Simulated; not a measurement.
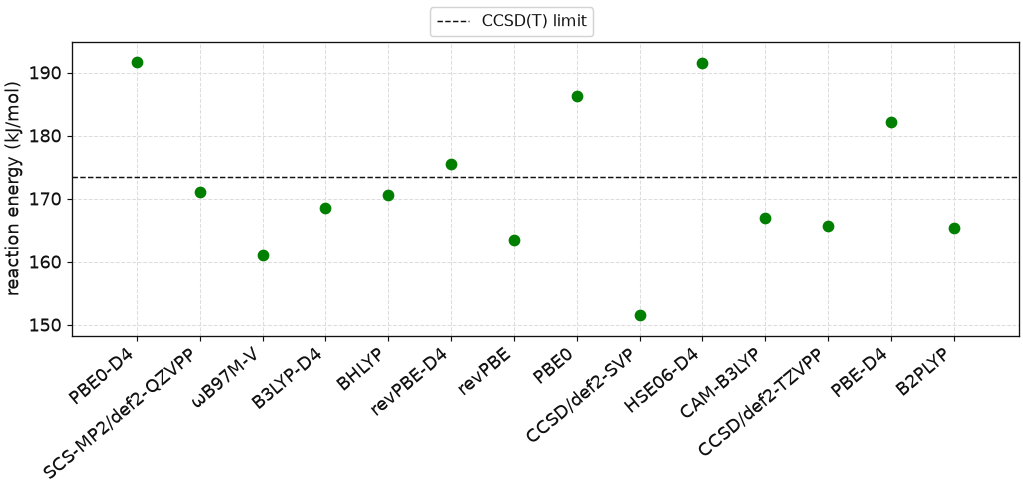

Electronic reaction energy of AlSiH₄OF (O[SiH2][AlH][F]) → AlH₂F ([F][AlH2]) + SiH₂O (O[SiH]) [singlet] (SMILES in brackets) at several levels (functionals in def2-TZVPP unless a basis is named), isolated molecules at PBE0-D4 triple-zeta geometries, minima by their frequencies, no zero-point or thermal terms. The line is frozen-core CCSD(T) at the basis limit (MP2 extrapolated from triple and quadruple zeta, plus CCSD(T) less MP2 in a smaller set). B2PLYP holds a correlation term that converges slowly with the basis, so part of the distance to the limit is basis error. No dispersion term is added to BHLYP, revPBE, PBE0, CAM-B3LYP and B2PLYP. The distance of SCS-MP2/def2-QZVPP, CCSD/def2-SVP and CCSD/def2-TZVPP to the limit includes basis error. The limit lies 6.3 kJ/mol from CCSD(T)/def2-TZVPP, so the line itself is uncertain by a part of that.

> Which level comes closest to the line (CCSD(T) limit), and which misses most?

Closest revPBE-D4 (175.6 kJ/mol), against 173.5 kJ/mol; farthest CCSD/def2-SVP (151.5 kJ/mol).

> Give the values.

| level | kJ/mol | less CCSD(T) limit |
| --- | --- | --- |
| PBE0-D4 | 191.7 | 18.2 |
| SCS-MP2/def2-QZVPP | 171.0 | −2.5 |
| ωB97M-V | 161.1 | −12.4 |
| B3LYP-D4 | 168.6 | −4.9 |
| BHLYP | 170.6 | −2.8 |
| revPBE-D4 | 175.6 | 2.1 |
| revPBE | 163.4 | −10.1 |
| PBE0 | 186.3 | 12.9 |
| CCSD/def2-SVP | 151.5 | −22.0 |
| HSE06-D4 | 191.6 | 18.1 |
| CAM-B3LYP | 167.0 | −6.5 |
| CCSD/def2-TZVPP | 165.7 | −7.8 |
| PBE-D4 | 182.2 | 8.7 |
| B2PLYP | 165.4 | −8.1 |
| CCSD(T) limit | 173.5 | 0.0 |

Known limits of this run: one conformer of each flexible molecule.
